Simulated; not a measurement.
Run report: BHCl3, molecular dynamics (part 1 of 5)

The run: molecular dynamics of BHCl3, multiplicity 2. Method and program: UHF/def2-SVP.

It belongs to a series of runs on one base structure; here: dynamics from the highest image of the converged band. Figures and captions count atoms from 1; the log counts them from 0 in places.

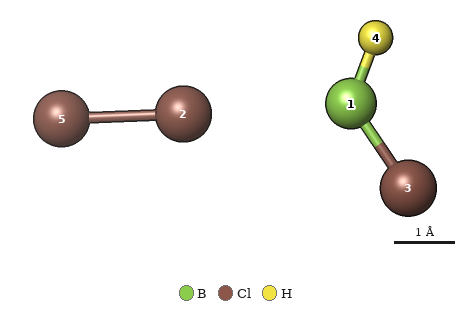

*The starting structure (ball-and-stick view, seen at a tilt; atoms are numbered from 1 in the order of the input).*

Bond lengths as drawn: B–Cl 1.73 Å, B–H 1.19 Å and Cl–Cl 2.07 Å.

Input file
```yaml
crystal:
  periodic: [false, false, false]
  atoms:
    - { symbol: B, position_ang: [0.06919, 0.0, -0.277741] }
    - { symbol: Cl, position_ang: [0.01601, 0.0, 2.57927] }
    - { symbol: Cl, position_ang: [1.571213, 0.0, -1.128756] }
    - { symbol: H, position_ang: [-1.006715, 0.0, -0.788651] }
    - { symbol: Cl, position_ang: [-0.069397, 0.0, 4.650877] }
magnetization:
  spin_polarized: true
  initial_magnetization: 1
basis:
  gaussian: { orbitals: def2-SVP }
hamiltonian:
  xc: hf
md:
  timestep: 0.5
  n_steps: 200
  ensemble: nve
  temperature: 100.0
  initial_velocities: maxwell_boltzmann
  seed: 3943
```

Machine: 1 thread of AMD EPYC (Zen 5), 32 GiB of memory available, shared host.

Command:
```bash
dft run input.yaml --threads 1 --pin off --max-ram 2048MiB --backend cpu --events-out ev --progress --plain --runs-dir out
```

What the program printed
```
Engine: dft, x86_64-unknown-linux-gnu
Functional definition: HF
  exchange = exact_x
  correlation = 0
728 factors; integrals over basis functions are off by at most 4.2e-4 eV
mean field evaluation 1: about -38180.2056 eV, gradient 1.4e1 eV
mean field evaluation 2: about -38180.3308 eV, gradient 1.4e1 eV
mean field evaluation 4: about -38183.1249 eV, gradient 3.6e0 eV
mean field evaluation 8: about -38183.6057 eV, gradient 9.1e-1 eV
mean field evaluation 16: about -38183.6345 eV, gradient 2.2e-5 eV
mean field evaluation 32: about -38180.2034 eV, gradient 1.4e1 eV
mean field -38183.63447308 eV, -1403.2226850888 hartree, gradient 2.2e-5 eV, S^2 0.796054; 1 other end points of the search recorded, 0 dependent functions left out
the calculation of the forces begins
reference -38183.63447308 eV, -1403.2226850888 hartree; 29, 28 occupied and 44, 45 virtual orbitals, 728 factors
md step     0: t =     0.00 fs  T =   100.0 K  F+E_penalty+E_count = -38183.63447308 eV  E_kin = 0.038778 eV  conserved = -38183.59569508 eV  (119 SCF iters)
these checks for a lower state are left out or cut short: starts, cluster_reference, orbital_swaps, neighbouring_geometries, increment
728 factors; integrals over basis functions are off by at most 4.2e-4 eV
mean field -38183.63442688 eV, -1403.2226833910 hartree, gradient 2.8e-5 eV, S^2 0.797536; 0 other end points of the search recorded, 0 dependent functions left out
the calculation of the forces begins
reference -38183.63442688 eV, -1403.2226833910 hartree; 29, 28 occupied and 44, 45 virtual orbitals, 728 factors
md step     1: t =     0.50 fs  T =    99.9 K  F+E_penalty+E_count = -38183.63442688 eV  E_kin = 0.038733 eV  conserved = -38183.59569431 eV  (64 SCF iters)
[... from here on the SCF iterations and repeated set-up lines of each step are left out, up to the last step ...]
md step     2: t =     1.00 fs  T =    99.6 K  F+E_penalty+E_count = -38183.63429630 eV  E_kin = 0.038604 eV  conserved = -38183.59569243 eV  (64 SCF iters)
md step     3: t =     1.50 fs  T =    99.1 K  F+E_penalty+E_count = -38183.63411073 eV  E_kin = 0.038421 eV  conserved = -38183.59568991 eV  (64 SCF iters)
md step     4: t =     2.00 fs  T =    98.6 K  F+E_penalty+E_count = -38183.63390992 eV  E_kin = 0.038223 eV  conserved = -38183.59568732 eV  (65 SCF iters)
md step     5: t =     2.50 fs  T =    98.1 K  F+E_penalty+E_count = -38183.63373444 eV  E_kin = 0.038049 eV  conserved = -38183.59568529 eV  (71 SCF iters)
md step     6: t =     3.00 fs  T =    97.8 K  F+E_penalty+E_count = -38183.63361620 eV  E_kin = 0.037932 eV  conserved = -38183.59568425 eV  (71 SCF iters)
md step     7: t =     3.50 fs  T =    97.7 K  F+E_penalty+E_count = -38183.63357152 eV  E_kin = 0.037887 eV  conserved = -38183.59568426 eV  (65 SCF iters)
md step     8: t =     4.00 fs  T =    97.8 K  F+E_penalty+E_count = -38183.63359890 eV  E_kin = 0.037914 eV  conserved = -38183.59568538 eV  (65 SCF iters)
md step     9: t =     4.50 fs  T =    98.0 K  F+E_penalty+E_count = -38183.63368057 eV  E_kin = 0.037993 eV  conserved = -38183.59568710 eV  (71 SCF iters)
md step    10: t =     5.00 fs  T =    98.3 K  F+E_penalty+E_count = -38183.63378933 eV  E_kin = 0.038100 eV  conserved = -38183.59568887 eV  (75 SCF iters)
md step    11: t =     5.50 fs  T =    98.5 K  F+E_penalty+E_count = -38183.63389760 eV  E_kin = 0.038207 eV  conserved = -38183.59569012 eV  (61 SCF iters)
md step    12: t =     6.00 fs  T =    98.8 K  F+E_penalty+E_count = -38183.63398666 eV  E_kin = 0.038296 eV  conserved = -38183.59569027 eV  (67 SCF iters)
md step    13: t =     6.50 fs  T =    98.9 K  F+E_penalty+E_count = -38183.63405436 eV  E_kin = 0.038365 eV  conserved = -38183.59568924 eV  (67 SCF iters)
md step    14: t =     7.00 fs  T =    99.1 K  F+E_penalty+E_count = -38183.63411771 eV  E_kin = 0.038431 eV  conserved = -38183.59568709 eV  (68 SCF iters)
md step    15: t =     7.50 fs  T =    99.4 K  F+E_penalty+E_count = -38183.63421083 eV  E_kin = 0.038527 eV  conserved = -38183.59568431 eV  (74 SCF iters)
md step    16: t =     8.00 fs  T =    99.8 K  F+E_penalty+E_count = -38183.63437735 eV  E_kin = 0.038696 eV  conserved = -38183.59568162 eV  (81 SCF iters)
md step    17: t =     8.50 fs  T =   100.5 K  F+E_penalty+E_count = -38183.63465985 eV  E_kin = 0.038980 eV  conserved = -38183.59567965 eV  (76 SCF iters)
md step    18: t =     9.00 fs  T =   101.6 K  F+E_penalty+E_count = -38183.63508916 eV  E_kin = 0.039410 eV  conserved = -38183.59567893 eV  (64 SCF iters)
md step    19: t =     9.50 fs  T =   103.1 K  F+E_penalty+E_count = -38183.63567659 eV  E_kin = 0.039997 eV  conserved = -38183.59567962 eV  (72 SCF iters)
md step    20: t =    10.00 fs  T =   105.0 K  F+E_penalty+E_count = -38183.63641153 eV  E_kin = 0.040730 eV  conserved = -38183.59568146 eV  (70 SCF iters)
md step    21: t =    10.50 fs  T =   107.2 K  F+E_penalty+E_count = -38183.63726520 eV  E_kin = 0.041581 eV  conserved = -38183.59568391 eV  (58 SCF iters)
md step    22: t =    11.00 fs  T =   109.6 K  F+E_penalty+E_count = -38183.63819947 eV  E_kin = 0.042513 eV  conserved = -38183.59568624 eV  (60 SCF iters)
md step    23: t =    11.50 fs  T =   112.2 K  F+E_penalty+E_count = -38183.63917806 eV  E_kin = 0.043490 eV  conserved = -38183.59568780 eV  (70 SCF iters)
md step    24: t =    12.00 fs  T =   114.7 K  F+E_penalty+E_count = -38183.64017694 eV  E_kin = 0.044489 eV  conserved = -38183.59568815 eV  (68 SCF iters)
md step    25: t =    12.50 fs  T =   117.3 K  F+E_penalty+E_count = -38183.64119099 eV  E_kin = 0.045504 eV  conserved = -38183.59568715 eV  (57 SCF iters)
md step    26: t =    13.00 fs  T =   120.0 K  F+E_penalty+E_count = -38183.64223570 eV  E_kin = 0.046551 eV  conserved = -38183.59568518 eV  (74 SCF iters)
md step    27: t =    13.50 fs  T =   122.9 K  F+E_penalty+E_count = -38183.64334271 eV  E_kin = 0.047660 eV  conserved = -38183.59568268 eV  (68 SCF iters)
md step    28: t =    14.00 fs  T =   126.0 K  F+E_penalty+E_count = -38183.64455205 eV  E_kin = 0.048872 eV  conserved = -38183.59568028 eV  (79 SCF iters)
md step    29: t =    14.50 fs  T =   129.5 K  F+E_penalty+E_count = -38183.64590215 eV  E_kin = 0.050224 eV  conserved = -38183.59567855 eV  (66 SCF iters)
md step    30: t =    15.00 fs  T =   133.4 K  F+E_penalty+E_count = -38183.64742082 eV  E_kin = 0.051743 eV  conserved = -38183.59567786 eV  (75 SCF iters)
md step    31: t =    15.50 fs  T =   137.8 K  F+E_penalty+E_count = -38183.64911934 eV  E_kin = 0.053441 eV  conserved = -38183.59567829 eV  (56 SCF iters)
md step    32: t =    16.00 fs  T =   142.6 K  F+E_penalty+E_count = -38183.65099106 eV  E_kin = 0.055311 eV  conserved = -38183.59567963 eV  (74 SCF iters)
md step    33: t =    16.50 fs  T =   147.9 K  F+E_penalty+E_count = -38183.65301498 eV  E_kin = 0.057334 eV  conserved = -38183.59568135 eV  (59 SCF iters)
md step    34: t =    17.00 fs  T =   153.4 K  F+E_penalty+E_count = -38183.65516356 eV  E_kin = 0.059481 eV  conserved = -38183.59568287 eV  (83 SCF iters)
md step    35: t =    17.50 fs  T =   159.2 K  F+E_penalty+E_count = -38183.65741266 eV  E_kin = 0.061729 eV  conserved = -38183.59568355 eV  (56 SCF iters)
md step    36: t =    18.00 fs  T =   165.2 K  F+E_penalty+E_count = -38183.65975141 eV  E_kin = 0.064068 eV  conserved = -38183.59568293 eV  (75 SCF iters)
md step    37: t =    18.50 fs  T =   171.5 K  F+E_penalty+E_count = -38183.66218936 eV  E_kin = 0.066508 eV  conserved = -38183.59568087 eV  (83 SCF iters)
md step    38: t =    19.00 fs  T =   178.1 K  F+E_penalty+E_count = -38183.66475872 eV  E_kin = 0.069081 eV  conserved = -38183.59567758 eV  (55 SCF iters)
md step    39: t =    19.50 fs  T =   185.3 K  F+E_penalty+E_count = -38183.66751103 eV  E_kin = 0.071837 eV  conserved = -38183.59567360 eV  (66 SCF iters)
md step    40: t =    20.00 fs  T =   193.0 K  F+E_penalty+E_count = -38183.67050898 eV  E_kin = 0.074839 eV  conserved = -38183.59566961 eV  (74 SCF iters)
md step    41: t =    20.50 fs  T =   201.5 K  F+E_penalty+E_count = -38183.67381559 eV  E_kin = 0.078149 eV  conserved = -38183.59566630 eV  (63 SCF iters)
md step    42: t =    21.00 fs  T =   211.0 K  F+E_penalty+E_count = -38183.67748381 eV  E_kin = 0.081820 eV  conserved = -38183.59566406 eV  (57 SCF iters)
md step    43: t =    21.50 fs  T =   221.5 K  F+E_penalty+E_count = -38183.68155005 eV  E_kin = 0.085887 eV  conserved = -38183.59566296 eV  (63 SCF iters)
md step    44: t =    22.00 fs  T =   233.0 K  F+E_penalty+E_count = -38183.68603321 eV  E_kin = 0.090371 eV  conserved = -38183.59566268 eV  (61 SCF iters)
md step    45: t =    22.50 fs  T =   245.7 K  F+E_penalty+E_count = -38183.69093989 eV  E_kin = 0.095277 eV  conserved = -38183.59566259 eV  (64 SCF iters)
md step    46: t =    23.00 fs  T =   259.5 K  F+E_penalty+E_count = -38183.69627401 eV  E_kin = 0.100612 eV  conserved = -38183.59566198 eV  (63 SCF iters)
md step    47: t =    23.50 fs  T =   274.4 K  F+E_penalty+E_count = -38183.70204786 eV  E_kin = 0.106388 eV  conserved = -38183.59566026 eV  (64 SCF iters)
md step    48: t =    24.00 fs  T =   290.5 K  F+E_penalty+E_count = -38183.70829149 eV  E_kin = 0.112634 eV  conserved = -38183.59565712 eV  (65 SCF iters)
md step    49: t =    24.50 fs  T =   307.9 K  F+E_penalty+E_count = -38183.71505754 eV  E_kin = 0.119405 eV  conserved = -38183.59565259 eV  (65 SCF iters)
md step    50: t =    25.00 fs  T =   326.9 K  F+E_penalty+E_count = -38183.72242066 eV  E_kin = 0.126774 eV  conserved = -38183.59564705 eV  (62 SCF iters)
md step    51: t =    25.50 fs  T =   347.7 K  F+E_penalty+E_count = -38183.73047164 eV  E_kin = 0.134831 eV  conserved = -38183.59564111 eV  (63 SCF iters)
md step    52: t =    26.00 fs  T =   370.5 K  F+E_penalty+E_count = -38183.73930824 eV  E_kin = 0.143673 eV  conserved = -38183.59563537 eV  (62 SCF iters)
md step    53: t =    26.50 fs  T =   395.6 K  F+E_penalty+E_count = -38183.74902523 eV  E_kin = 0.153395 eV  conserved = -38183.59563036 eV  (61 SCF iters)
md step    54: t =    27.00 fs  T =   423.1 K  F+E_penalty+E_count = -38183.75970624 eV  E_kin = 0.164080 eV  conserved = -38183.59562620 eV  (67 SCF iters)
md step    55: t =    27.50 fs  T =   453.3 K  F+E_penalty+E_count = -38183.77142000 eV  E_kin = 0.175797 eV  conserved = -38183.59562298 eV  (65 SCF iters)
md step    56: t =    28.00 fs  T =   486.4 K  F+E_penalty+E_count = -38183.78422072 eV  E_kin = 0.188601 eV  conserved = -38183.59562019 eV  (66 SCF iters)
md step    57: t =    28.50 fs  T =   522.3 K  F+E_penalty+E_count = -38183.79815477 eV  E_kin = 0.202537 eV  conserved = -38183.59561732 eV  (65 SCF iters)
md step    58: t =    29.00 fs  T =   561.3 K  F+E_penalty+E_count = -38183.81326991 eV  E_kin = 0.217656 eV  conserved = -38183.59561373 eV  (65 SCF iters)
md step    59: t =    29.50 fs  T =   603.5 K  F+E_penalty+E_count = -38183.82962623 eV  E_kin = 0.234017 eV  conserved = -38183.59560874 eV  (64 SCF iters)
md step    60: t =    30.00 fs  T =   649.1 K  F+E_penalty+E_count = -38183.84730579 eV  E_kin = 0.251704 eV  conserved = -38183.59560210 eV  (223 SCF iters)
md step    61: t =    30.50 fs  T =   698.4 K  F+E_penalty+E_count = -38183.86641771 eV  E_kin = 0.270824 eV  conserved = -38183.59559375 eV  (67 SCF iters)
md step    62: t =    31.00 fs  T =   751.8 K  F+E_penalty+E_count = -38183.88709808 eV  E_kin = 0.291514 eV  conserved = -38183.59558414 eV  (65 SCF iters)
md step    63: t =    31.50 fs  T =   809.6 K  F+E_penalty+E_count = -38183.90950363 eV  E_kin = 0.313930 eV  conserved = -38183.59557392 eV  (64 SCF iters)
md step    64: t =    32.00 fs  T =   872.2 K  F+E_penalty+E_count = -38183.93380151 eV  E_kin = 0.338238 eV  conserved = -38183.59556382 eV  (67 SCF iters)
md step    65: t =    32.50 fs  T =   940.2 K  F+E_penalty+E_count = -38183.96015784 eV  E_kin = 0.364603 eV  conserved = -38183.59555440 eV  (67 SCF iters)
md step    66: t =    33.00 fs  T =  1013.9 K  F+E_penalty+E_count = -38183.98872871 eV  E_kin = 0.393183 eV  conserved = -38183.59554596 eV  (64 SCF iters)
md step    67: t =    33.50 fs  T =  1093.7 K  F+E_penalty+E_count = -38184.01965643 eV  E_kin = 0.424118 eV  conserved = -38183.59553833 eV  (65 SCF iters)
md step    68: t =    34.00 fs  T =  1179.9 K  F+E_penalty+E_count = -38184.05307229 eV  E_kin = 0.457541 eV  conserved = -38183.59553100 eV  (64 SCF iters)
md step    69: t =    34.50 fs  T =  1272.8 K  F+E_penalty+E_count = -38184.08910471 eV  E_kin = 0.493581 eV  conserved = -38183.59552332 eV  (64 SCF iters)
md step    70: t =    35.00 fs  T =  1372.9 K  F+E_penalty+E_count = -38184.12788997 eV  E_kin = 0.532375 eV  conserved = -38183.59551468 eV  (64 SCF iters)
md step    71: t =    35.50 fs  T =  1480.4 K  F+E_penalty+E_count = -38184.16958187 eV  E_kin = 0.574077 eV  conserved = -38183.59550486 eV  (64 SCF iters)
md step    72: t =    36.00 fs  T =  1595.9 K  F+E_penalty+E_count = -38184.21435645 eV  E_kin = 0.618863 eV  conserved = -38183.59549393 eV  (66 SCF iters)
md step    73: t =    36.50 fs  T =  1719.9 K  F+E_penalty+E_count = -38184.26241029 eV  E_kin = 0.666928 eV  conserved = -38183.59548253 eV  (67 SCF iters)
md step    74: t =    37.00 fs  T =  1852.8 K  F+E_penalty+E_count = -38184.31395126 eV  E_kin = 0.718480 eV  conserved = -38183.59547173 eV  (66 SCF iters)
md step    75: t =    37.50 fs  T =  1995.3 K  F+E_penalty+E_count = -38184.36918351 eV  E_kin = 0.773721 eV  conserved = -38183.59546267 eV  (66 SCF iters)
md step    76: t =    38.00 fs  T =  2147.7 K  F+E_penalty+E_count = -38184.42828979 eV  E_kin = 0.832833 eV  conserved = -38183.59545655 eV  (68 SCF iters)
md step    77: t =    38.50 fs  T =  2310.5 K  F+E_penalty+E_count = -38184.49141379 eV  E_kin = 0.895959 eV  conserved = -38183.59545451 eV  (72 SCF iters)
md step    78: t =    39.00 fs  T =  2483.9 K  F+E_penalty+E_count = -38184.55864561 eV  E_kin = 0.963188 eV  conserved = -38183.59545719 eV  (56 SCF iters)
md step    79: t =    39.50 fs  T =  2667.9 K  F+E_penalty+E_count = -38184.63001272 eV  E_kin = 1.034548 eV  conserved = -38183.59546448 eV  (67 SCF iters)
md step    80: t =    40.00 fs  T =  2862.5 K  F+E_penalty+E_count = -38184.70547864 eV  E_kin = 1.110002 eV  conserved = -38183.59547643 eV  (57 SCF iters)
md step    81: t =    40.50 fs  T =  3067.3 K  F+E_penalty+E_count = -38184.78494574 eV  E_kin = 1.189453 eV  conserved = -38183.59549243 eV  (59 SCF iters)
md step    82: t =    41.00 fs  T =  3282.1 K  F+E_penalty+E_count = -38184.86826324 eV  E_kin = 1.272751 eV  conserved = -38183.59551200 eV  (59 SCF iters)
md step    83: t =    41.50 fs  T =  3506.4 K  F+E_penalty+E_count = -38184.95523479 eV  E_kin = 1.359700 eV  conserved = -38183.59553468 eV  (60 SCF iters)
md step    84: t =    42.00 fs  T =  3739.4 K  F+E_penalty+E_count = -38185.04562323 eV  E_kin = 1.450063 eV  conserved = -38183.59556063 eV  (62 SCF iters)
md step    85: t =    42.50 fs  T =  3980.5 K  F+E_penalty+E_count = -38185.13914830 eV  E_kin = 1.543558 eV  conserved = -38183.59559055 eV  (61 SCF iters)
md step    86: t =    43.00 fs  T =  4228.8 K  F+E_penalty+E_count = -38185.23547614 eV  E_kin = 1.639851 eV  conserved = -38183.59562544 eV  (61 SCF iters)
md step    87: t =    43.50 fs  T =  4483.3 K  F+E_penalty+E_count = -38185.33420211 eV  E_kin = 1.738535 eV  conserved = -38183.59566695 eV  (62 SCF iters)
md step    88: t =    44.00 fs  T =  4742.7 K  F+E_penalty+E_count = -38185.43482765 eV  E_kin = 1.839111 eV  conserved = -38183.59571628 eV  (61 SCF iters)
md step    89: t =    44.50 fs  T =  5005.3 K  F+E_penalty+E_count = -38185.53673866 eV  E_kin = 1.940964 eV  conserved = -38183.59577489 eV  (67 SCF iters)
md step    90: t =    45.00 fs  T =  5269.3 K  F+E_penalty+E_count = -38185.63918620 eV  E_kin = 2.043342 eV  conserved = -38183.59584438 eV  (65 SCF iters)
md step    91: t =    45.50 fs  T =  5532.4 K  F+E_penalty+E_count = -38185.74127099 eV  E_kin = 2.145345 eV  conserved = -38183.59592550 eV  (91 SCF iters)
md step    92: t =    46.00 fs  T =  5791.7 K  F+E_penalty+E_count = -38185.84193496 eV  E_kin = 2.245915 eV  conserved = -38183.59601950 eV  (67 SCF iters)
md step    93: t =    46.50 fs  T =  6044.2 K  F+E_penalty+E_count = -38185.93995255 eV  E_kin = 2.343825 eV  conserved = -38183.59612733 eV  (66 SCF iters)
md step    94: t =    47.00 fs  T =  6286.2 K  F+E_penalty+E_count = -38186.03392253 eV  E_kin = 2.437673 eV  conserved = -38183.59624982 eV  (67 SCF iters)
md step    95: t =    47.50 fs  T =  6513.7 K  F+E_penalty+E_count = -38186.12225935 eV  E_kin = 2.525870 eV  conserved = -38183.59638887 eV  (65 SCF iters)
md step    96: t =    48.00 fs  T =  6721.9 K  F+E_penalty+E_count = -38186.20318095 eV  E_kin = 2.606636 eV  conserved = -38183.59654536 eV  (69 SCF iters)
md step    97: t =    48.50 fs  T =  6905.9 K  F+E_penalty+E_count = -38186.27470355 eV  E_kin = 2.677984 eV  conserved = -38183.59671982 eV  (69 SCF iters)
md step    98: t =    49.00 fs  T =  7060.0 K  F+E_penalty+E_count = -38186.33464743 eV  E_kin = 2.737737 eV  conserved = -38183.59691084 eV  (67 SCF iters)
md step    99: t =    49.50 fs  T =  7178.2 K  F+E_penalty+E_count = -38186.38066843 eV  E_kin = 2.783554 eV  conserved = -38183.59711475 eV  (68 SCF iters)
md step   100: t =    50.00 fs  T =  7254.1 K  F+E_penalty+E_count = -38186.41032642 eV  E_kin = 2.813002 eV  conserved = -38183.59732405 eV  (66 SCF iters)
md step   101: t =    50.50 fs  T =  7281.7 K  F+E_penalty+E_count = -38186.42120758 eV  E_kin = 2.823681 eV  conserved = -38183.59752700 eV  (68 SCF iters)
md step   102: t =    51.00 fs  T =  7255.2 K  F+E_penalty+E_count = -38186.41111173 eV  E_kin = 2.813405 eV  conserved = -38183.59770634 eV  (68 SCF iters)
md step   103: t =    51.50 fs  T =  7170.2 K  F+E_penalty+E_count = -38186.37831637 eV  E_kin = 2.780476 eV  conserved = -38183.59783998 eV  (67 SCF iters)
md step   104: t =    52.00 fs  T =  7024.6 K  F+E_penalty+E_count = -38186.32191223 eV  E_kin = 2.724012 eV  conserved = -38183.59790008 eV  (68 SCF iters)
md step   105: t =    52.50 fs  T =  6819.2 K  F+E_penalty+E_count = -38186.24220172 eV  E_kin = 2.644344 eV  conserved = -38183.59785773 eV  (68 SCF iters)
md step   106: t =    53.00 fs  T =  6558.9 K  F+E_penalty+E_count = -38186.14111404 eV  E_kin = 2.543428 eV  conserved = -38183.59768620 eV  (69 SCF iters)
md step   107: t =    53.50 fs  T =  6254.1 K  F+E_penalty+E_count = -38186.02257255 eV  E_kin = 2.425206 eV  conserved = -38183.59736690 eV  (68 SCF iters)
md step   108: t =    54.00 fs  T =  5920.4 K  F+E_penalty+E_count = -38185.89271981 eV  E_kin = 2.295821 eV  conserved = -38183.59689838 eV  (95 SCF iters)
md step   109: t =    54.50 fs  T =  5579.4 K  F+E_penalty+E_count = -38185.75988226 eV  E_kin = 2.163579 eV  conserved = -38183.59630312 eV  (106 SCF iters)
md step   110: t =    55.00 fs  T =  5256.9 K  F+E_penalty+E_count = -38185.63417155 eV  E_kin = 2.038539 eV  conserved = -38183.59563207 eV  (106 SCF iters)
md step   111: t =    55.50 fs  T =  4981.4 K  F+E_penalty+E_count = -38185.52666374 eV  E_kin = 1.931700 eV  conserved = -38183.59496352 eV  (109 SCF iters)
md step   112: t =    56.00 fs  T =  4780.5 K  F+E_penalty+E_count = -38185.44818790 eV  E_kin = 1.853795 eV  conserved = -38183.59439266 eV  (109 SCF iters)
md step   113: t =    56.50 fs  T =  4677.6 K  F+E_penalty+E_count = -38185.40787793 eV  E_kin = 1.813864 eV  conserved = -38183.59401405 eV  (111 SCF iters)
md step   114: t =    57.00 fs  T =  4687.8 K  F+E_penalty+E_count = -38185.41174951 eV  E_kin = 1.817848 eV  conserved = -38183.59390111 eV  (112 SCF iters)
md step   115: t =    57.50 fs  T =  4815.9 K  F+E_penalty+E_count = -38185.46161101 eV  E_kin = 1.867524 eV  conserved = -38183.59408714 eV  (105 SCF iters)
md step   116: t =    58.00 fs  T =  5054.5 K  F+E_penalty+E_count = -38185.55457735 eV  E_kin = 1.960021 eV  conserved = -38183.59455672 eV  (119 SCF iters)
```

The run behind this (5 atoms in its input) took 2.5 min (wall time) on one thread of AMD EPYC 9R45 (Zen 5). The machine was shared with other jobs. The program was a development build.
